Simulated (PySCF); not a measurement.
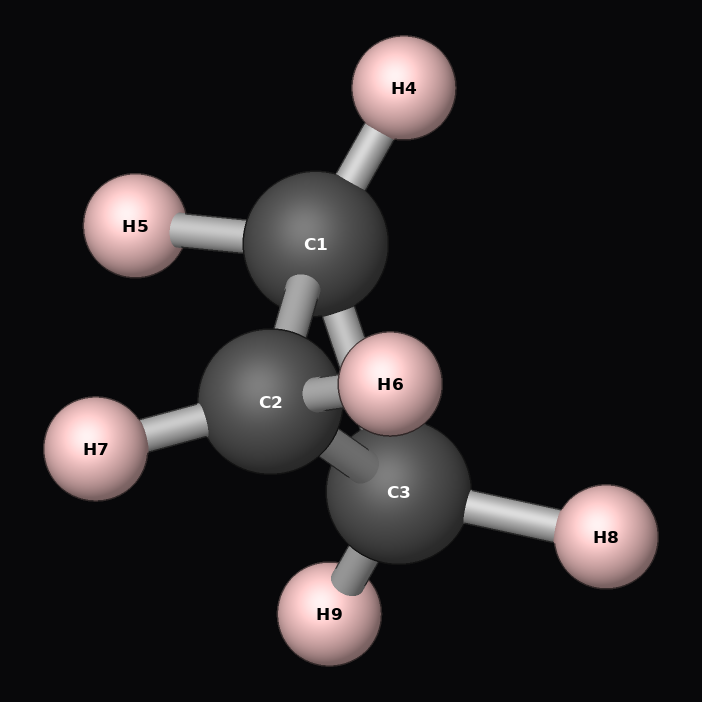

The questions are on isotropic NMR shieldings of the C atoms. Geometry: a frame of a GFN2-xTB molecular-dynamics simulation, not a minimum. Method: GIAO PBE0/pcSseg-1 NMR shielding, non-relativistic, gas phase (PySCF 2.14.0).

List the isotropic NMR shieldings of the C atoms.

| atom | σ (ppm) |
| --- | --- |
| C1 | 183.3 |
| C2 | 191.0 |
| C3 | 176.2 |

Time and hardware: the PBE0/pcSseg-1 NMR shielding run behind this (9 atoms in its input) took 7 s on one thread (processor not recorded).
